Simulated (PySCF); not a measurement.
Atomic calculation, with input and output: O⁻

- system: O⁻, configuration 1s2 2s2 2p5, multiplicity 2.
- method: unrestricted LDA, aug-cc-pVTZ plus 1 even-tempered diffuse shell per l, non-relativistic, point nucleus (PySCF)

Input:
```python
from pyscf import gto, scf, dft, mp, cc
import basis_set_exchange as bse
mol = gto.M(atom="O 0 0 0", charge=-1, spin=1, symmetry="D2h",
            basis=gto.basis.parse(bse.get_basis("aug-cc-pVTZ", elements=["O"], fmt="nwchem", augment_diffuse=1)))
mf = dft.UKS(mol, xc="LDA,VWN")
mf.irrep_nelec = {'Ag': (2, 2), 'B1u': (1, 1), 'B2u': (1, 1), 'B3u': (1, 0)}
mf.kernel()
```

The script is an equivalent of what the driver set up; the driver started from orbitals of its own, so the log can be shorter than this script's would be, and it computed the properties (radii, ⟨L²⟩, response) afterwards. It held the occupations shell by shell, which the script's counts by irreducible representation don't always enforce.

Hardware: 1 CPU thread, shared host.

Log (extracts):
```
damping factor = 0
level_shift factor = 0
DIIS = <class 'pyscf.scf.diis.CDIIS'>
diis_start_cycle = 1
diis_space = 10
diis_damp = 0
SCF conv_tol = 1e-09
SCF conv_tol_grad = None
number electrons alpha = 5  beta = 4
XC functionals = LDA,VWN
    P. A. M. Dirac.,  Math. Proc. Cambridge Philos. Soc. 26, 376 (1930)
    F. Bloch.,  Z. Phys. 57, 545 (1929)
    S. H. Vosko, L. Wilk, and M. Nusair.,  Can. J. Phys. 58, 1200 (1980)
cycle= 1 E= -74.329761333505  delta_E= 0.254  |g|= 0.656  |ddm|= 1.27
cycle= 2 E= -73.9346526582435  delta_E= 0.395  |g|= 1.34  |ddm|= 2.41
cycle= 3 E= -74.4977111614631  delta_E= -0.563  |g|= 0.436  |ddm|=  1.3
cycle= 4 E= -74.6013936750279  delta_E= -0.104  |g|= 0.025  |ddm|= 0.55
cycle= 5 E= -74.6004170870589  delta_E= 0.000977  |g|= 0.0509  |ddm|= 0.15
cycle= 6 E= -74.6017308591146  delta_E= -0.00131  |g|= 0.0161  |ddm|= 0.0542
cycle= 7 E= -74.6018678335274  delta_E= -0.000137  |g|= 0.00115  |ddm|= 0.0284
cycle= 8 E= -74.6018685050583  delta_E= -6.72e-07  |g|= 0.000418  |ddm|= 0.000905
cycle= 9 E= -74.6018686005719  delta_E= -9.55e-08  |g|= 7.3e-05  |ddm|= 0.000441
cycle= 10 E= -74.6018686033772  delta_E= -2.81e-09  |g|= 6.15e-07  |ddm|= 0.000109
cycle= 11 E= -74.601868603378  delta_E= -7.39e-13  |g|= 1.33e-07  |ddm|= 4.61e-06
converged SCF energy = -74.601868603378  <S^2> = 0.77983601  2S+1 = 2.0296167
```

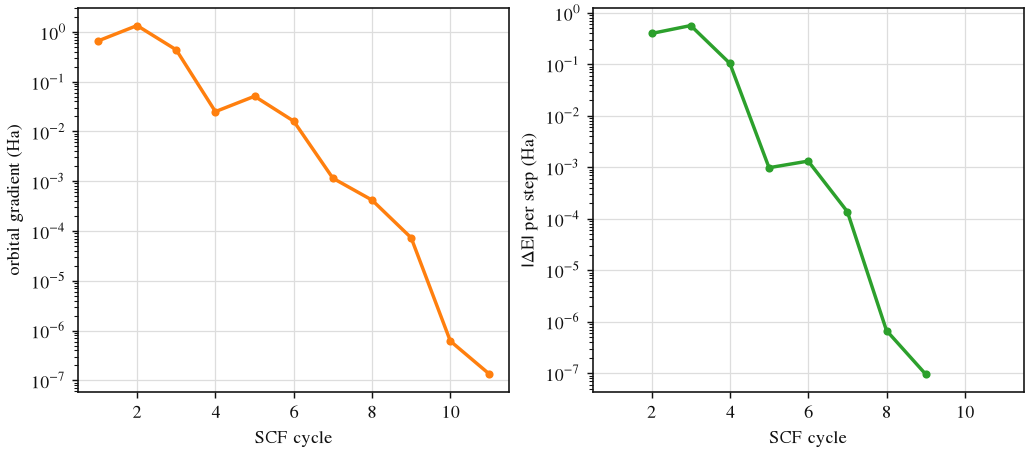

**Figure 1.** Convergence: orbital gradient and change of the energy from step to step (the smallest changes aren't drawn) against the SCF cycle. The residual falls unevenly and jumps up by a factor of two or more twice on the way down. It goes from 0.66 to 1.3×10⁻⁷ in 11 steps.

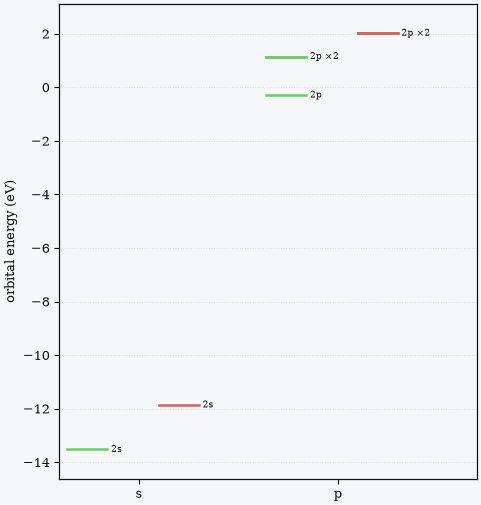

**Figure 2.** Orbital energies of the mean field, from the top down to −13.5 eV, by angular momentum, α spin at the left of each column and β at the right; ×n counts the orbitals under one label. The highest filled orbital is 2p β at 2.02 eV, the lowest empty one p β at 2.21 eV. A filled level above zero isn't a property of the atom (see the remarks).

Summary:

- outcome: converged; a filled orbital lies above zero
- total energy: −74.601869 hartree
- kinetic energy: 74.214949 hartree
- ⟨S²⟩: 0.780
- ⟨L²⟩: 2.03
- SCF iterations: 11

Notes:

The highest filled orbital (2p, 2.02 eV) lies above zero. That is common for anions, where the functional's self-interaction leaves the outer electrons unbound; only the finite basis holds them, so such levels depend on it.
